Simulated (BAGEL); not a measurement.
**doublet C2H8Si+ at 3 levels**

We compute a comparison of 3 runs (ROHF/6-31G*, UHF/6-31G*, ROHF/def2-SVP) of doublet C2H8Si+. 

The results are computed with BAGEL 1.2.2.

### Step 1. The molecule

C2H8Si+: 11 atoms, total charge +1, spin state doublet. SMILES of the parent species: `[H][Si]([H])([H])CC`. The coordinates come from a GFN2-xTB relaxation. That shape belongs to the parent species and isn't relaxed for this state.

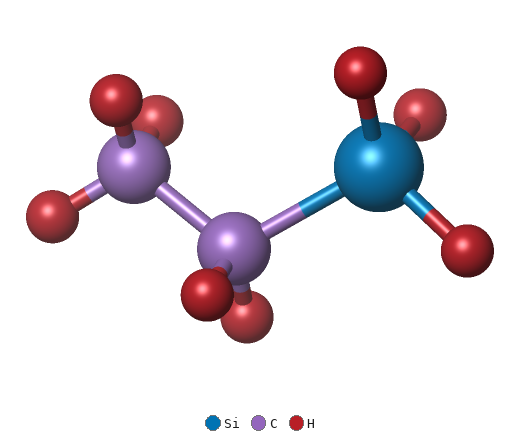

Viewed from a chosen angle; silicon blue, carbon purple, hydrogen red.

### Step 2. A single-point energy at ROHF/6-31G(d) (density fitting with qzvpp-jkfit, spherical functions) (run 1)

hf.json

```json
{ "bagel": [

{
  "title": "molecule",
  "basis": "6-31gs.json",
  "df_basis": "qzvpp-jkfit",
  "angstrom": "true",
  "geometry": [
    { "atom": "Si", "xyz": [      -0.305440,      -0.417630,      -1.398980 ] },
    { "atom": "C", "xyz": [      -0.287510,      -0.416870,       0.502940 ] },
    { "atom": "C", "xyz": [       0.524350,       0.732830,       1.090360 ] },
    { "atom": "H", "xyz": [       0.119170,      -1.361270,       0.869600 ] },
    { "atom": "H", "xyz": [      -1.310740,      -0.357840,       0.879710 ] },
    { "atom": "H", "xyz": [       0.505600,       0.708020,       2.179840 ] },
    { "atom": "H", "xyz": [       1.562010,       0.673650,       0.768570 ] },
    { "atom": "H", "xyz": [       0.123950,       1.691430,       0.766640 ] },
    { "atom": "H", "xyz": [       1.069910,      -0.448540,      -1.903060 ] },
    { "atom": "H", "xyz": [      -0.970690,       0.795280,      -1.883150 ] },
    { "atom": "H", "xyz": [      -1.030600,      -1.599060,      -1.872470 ] }
  ]
},

{ "title": "rohf", "charge": 1, "nopen": 1 },

{ "title": "print", "file": "orbitals.molden", "orbitals": "true" }

]}
```

The basis set 6-31G* is read from a file made from the Basis Set Exchange's data (not shown).

Started as:

```
BAGEL_NUM_THREADS=1 BAGEL hf.json > hf.out
```

What it wrote:

```text
* using 1 threads per process

  ===============================================================
  ===============================================================

  *** Geometry ***

  { "atom" : "Si", "xyz" : [     -0.577198,     -0.789206,     -2.643689 ] },
  { "atom" : "C", "xyz" : [     -0.543315,     -0.787770,      0.950419 ] },
  { "atom" : "C", "xyz" : [      0.990878,      1.384848,      2.060482 ] },
  { "atom" : "H", "xyz" : [      0.225199,     -2.572427,      1.643306 ] },
  { "atom" : "H", "xyz" : [     -2.476940,     -0.676220,      1.662411 ] },
  { "atom" : "H", "xyz" : [      0.955446,      1.337964,      4.119301 ] },
  { "atom" : "H", "xyz" : [      2.951771,      1.273014,      1.452387 ] },
  { "atom" : "H", "xyz" : [      0.234232,      3.196339,      1.448740 ] },
  { "atom" : "H", "xyz" : [      2.021837,     -0.847618,     -3.596262 ] },
  { "atom" : "H", "xyz" : [     -1.834338,      1.502861,     -3.558638 ] },
  { "atom" : "H", "xyz" : [     -1.947552,     -3.021785,     -3.538455 ] },

  Number of auxiliary basis functions:      422

  Since a DF basis is specified, we compute 2- and 3-index integrals:
    o Being stored without compression. Storage requirement is 0.013 GB

  Number of basis functions:       62
  Number of electrons      :       34

    * METHOD: MOLECULE                             0.15

  *** Open-shell HF ***

  === Nuclear Repulsion ===
   112.6449176476

      * DIIS with orbital gradients will be used.

  === ROHF iteration (6-31gs.json) ===
      0       -368.83963409          0.02671891           0.06
      1       -368.91502104          0.00871518           0.06
      2       -368.92396913          0.00422487           0.06
      3       -368.92666448          0.00211904           0.06
      4       -368.92818620          0.00099317           0.06
      5       -368.92875274          0.00027214           0.06
[... 14 lines of this table left out ...]
     20       -368.92895997          0.00000001           0.06
     21       -368.92895997          0.00000001           0.06
    * SCF iteration converged.

    * S^2 (ROHF) is 0.7500

    * Permanent dipole moment:
           (    0.164200,     0.239611,    -0.478480) a.u.

    * METHOD: ROHF                                 1.45

    * METHOD: PRINT                                0.01

  ===============================================================
```

Run time: 1.8 s. Hardware: 1 thread of Arm Neoverse V2, shared host.

### Step 3. The energy at UHF/6-31G(d) (density fitting with qzvpp-jkfit, spherical functions) (run 2)

calc.json

```json
{ "bagel": [

{
  "title": "molecule",
  "basis": "6-31gs.json",
  "df_basis": "qzvpp-jkfit",
  "angstrom": true,
  "geometry": [
    { "atom": "Si", "xyz": [      -0.305440,      -0.417630,      -1.398980 ] },
    { "atom": "C", "xyz": [      -0.287510,      -0.416870,       0.502940 ] },
    { "atom": "C", "xyz": [       0.524350,       0.732830,       1.090360 ] },
    { "atom": "H", "xyz": [       0.119170,      -1.361270,       0.869600 ] },
    { "atom": "H", "xyz": [      -1.310740,      -0.357840,       0.879710 ] },
    { "atom": "H", "xyz": [       0.505600,       0.708020,       2.179840 ] },
    { "atom": "H", "xyz": [       1.562010,       0.673650,       0.768570 ] },
    { "atom": "H", "xyz": [       0.123950,       1.691430,       0.766640 ] },
    { "atom": "H", "xyz": [       1.069910,      -0.448540,      -1.903060 ] },
    { "atom": "H", "xyz": [      -0.970690,       0.795280,      -1.883150 ] },
    { "atom": "H", "xyz": [      -1.030600,      -1.599060,      -1.872470 ] }
  ]
},

{ "title": "uhf", "charge": 1, "nopen": 1 },

{ "title": "print", "file": "orbitals.molden", "orbitals": true }

]}
```

The basis set 6-31G* is read from a file made from the Basis Set Exchange's data (not shown).

Started as:

```
BAGEL_NUM_THREADS=1 BAGEL calc.json > calc.out
```

What it wrote:

```text
* using 1 threads per process

  ===============================================================
  ===============================================================

  *** Geometry ***

  { "atom" : "Si", "xyz" : [     -0.577198,     -0.789206,     -2.643689 ] },
  { "atom" : "C", "xyz" : [     -0.543315,     -0.787770,      0.950419 ] },
  { "atom" : "C", "xyz" : [      0.990878,      1.384848,      2.060482 ] },
  { "atom" : "H", "xyz" : [      0.225199,     -2.572427,      1.643306 ] },
  { "atom" : "H", "xyz" : [     -2.476940,     -0.676220,      1.662411 ] },
  { "atom" : "H", "xyz" : [      0.955446,      1.337964,      4.119301 ] },
  { "atom" : "H", "xyz" : [      2.951771,      1.273014,      1.452387 ] },
  { "atom" : "H", "xyz" : [      0.234232,      3.196339,      1.448740 ] },
  { "atom" : "H", "xyz" : [      2.021837,     -0.847618,     -3.596262 ] },
  { "atom" : "H", "xyz" : [     -1.834338,      1.502861,     -3.558638 ] },
  { "atom" : "H", "xyz" : [     -1.947552,     -3.021785,     -3.538455 ] },

  Number of auxiliary basis functions:      422

  Since a DF basis is specified, we compute 2- and 3-index integrals:
    o Being stored without compression. Storage requirement is 0.013 GB

  Number of basis functions:       62
  Number of electrons      :       34

    * METHOD: MOLECULE                             0.15

  *** Open-shell HF ***

  === Nuclear Repulsion ===
   112.6449176476

      * DIIS with orbital gradients will be used.

  === UHF iteration (6-31gs.json) ===
      0       -368.83963409          0.02671891           0.06
      1       -368.91903411          0.00854599           0.06
      2       -368.92798722          0.00392255           0.06
      3       -368.93022971          0.00187878           0.06
      4       -368.93155942          0.00088242           0.06
      5       -368.93205312          0.00029943           0.06
[... 20 lines of this table left out ...]
     26       -368.93214836          0.00000001           0.06
     27       -368.93214836          0.00000001           0.06
    * SCF iteration converged.

    * S^2 (UHF) is 0.7579

    * Permanent dipole moment:
           (    0.159304,     0.232694,    -0.482539) a.u.

    * METHOD: UHF                                  1.82

    * METHOD: PRINT                                0.01

  ===============================================================
```

Run time: 2.1 s. Hardware: 1 thread of Arm Neoverse V2, shared host.

### Step 4. A single-point energy at ROHF/def2-SVP (density fitting with qzvpp-jkfit) (run 3)

input.json

```json
{ "bagel" : [

{
  "title" : "molecule",
  "basis" : "svp",
  "df_basis" : "qzvpp-jkfit",
  "angstrom" : true,
  "geometry" : [
    { "atom" : "Si", "xyz" : [   -0.305440,   -0.417630,   -1.398980 ] },
    { "atom" : "C", "xyz" : [   -0.287510,   -0.416870,    0.502940 ] },
    { "atom" : "C", "xyz" : [    0.524350,    0.732830,    1.090360 ] },
    { "atom" : "H", "xyz" : [    0.119170,   -1.361270,    0.869600 ] },
    { "atom" : "H", "xyz" : [   -1.310740,   -0.357840,    0.879710 ] },
    { "atom" : "H", "xyz" : [    0.505600,    0.708020,    2.179840 ] },
    { "atom" : "H", "xyz" : [    1.562010,    0.673650,    0.768570 ] },
    { "atom" : "H", "xyz" : [    0.123950,    1.691430,    0.766640 ] },
    { "atom" : "H", "xyz" : [    1.069910,   -0.448540,   -1.903060 ] },
    { "atom" : "H", "xyz" : [   -0.970690,    0.795280,   -1.883150 ] },
    { "atom" : "H", "xyz" : [   -1.030600,   -1.599060,   -1.872470 ] }
  ]
},
{ "title" : "rohf", "charge" : 1, "nopen" : 1 },
{ "title" : "print", "file" : "orbitals.molden", "orbitals" : true }

]}
```

Started as:

```
BAGEL_NUM_THREADS=1 BAGEL input.json > input.out
```

What it wrote:

```text
* using 1 threads per process

  ===============================================================
  ===============================================================

  *** Geometry ***

  { "atom" : "Si", "xyz" : [     -0.577198,     -0.789206,     -2.643689 ] },
  { "atom" : "C", "xyz" : [     -0.543315,     -0.787770,      0.950419 ] },
  { "atom" : "C", "xyz" : [      0.990878,      1.384848,      2.060482 ] },
  { "atom" : "H", "xyz" : [      0.225199,     -2.572427,      1.643306 ] },
  { "atom" : "H", "xyz" : [     -2.476940,     -0.676220,      1.662411 ] },
  { "atom" : "H", "xyz" : [      0.955446,      1.337964,      4.119301 ] },
  { "atom" : "H", "xyz" : [      2.951771,      1.273014,      1.452387 ] },
  { "atom" : "H", "xyz" : [      0.234232,      3.196339,      1.448740 ] },
  { "atom" : "H", "xyz" : [      2.021837,     -0.847618,     -3.596262 ] },
  { "atom" : "H", "xyz" : [     -1.834338,      1.502861,     -3.558638 ] },
  { "atom" : "H", "xyz" : [     -1.947552,     -3.021785,     -3.538455 ] },

  Number of auxiliary basis functions:      422

  Since a DF basis is specified, we compute 2- and 3-index integrals:
    o Being stored without compression. Storage requirement is 0.025 GB

  Number of basis functions:       86
  Number of electrons      :       34

    * METHOD: MOLECULE                             0.16

  *** Open-shell HF ***

  === Nuclear Repulsion ===
   112.6449176476

      * DIIS with orbital gradients will be used.

  === ROHF iteration (svp) ===
      0       -368.69311142          0.02270554           0.09
      1       -368.78236098          0.00806720           0.09
      2       -368.79394282          0.00391640           0.10
      3       -368.79723594          0.00174619           0.10
      4       -368.79921073          0.00084091           0.09
      5       -368.79993943          0.00027876           0.10
[... 13 lines of this table left out ...]
     19       -368.80017328          0.00000001           0.09
     20       -368.80017328          0.00000001           0.09
    * SCF iteration converged.

    * S^2 (ROHF) is 0.7500

    * Permanent dipole moment:
           (    0.154650,     0.226284,    -0.459799) a.u.

    * METHOD: ROHF                                 2.11

    * METHOD: PRINT                                0.01

  ===============================================================
```

It took 2.5 s on 1 thread of Arm Neoverse V2, shared host; peak memory 0.1 GiB.

### Step 5. Overview of the runs

| run | level | energy (Eh) | ⟨S²⟩ | wall time |
| --- | --- | --- | --- | --- |
| 1 | ROHF/6-31G* (density fitting with qzvpp-jkfit, spherical functions) | -368.928960 | 0.750 | 1.8 s |
| 2 | UHF/6-31G* (density fitting with qzvpp-jkfit, spherical functions) | -368.932148 | 0.758 | 2.1 s |
| 3 | ROHF/def2-SVP (density fitting with qzvpp-jkfit) | -368.800173 | 0.750 | 2.5 s |

### Step 6. Outcome

| quantity | value |
| --- | --- |
| run 3: total energy | -368.80017 Eh |
| run 3: ⟨S²⟩ | 0.750 |

**Reading.** Over the runs the total energy spans 3.591 eV. All runs together took 6.4 s, the longest 2.5 s.
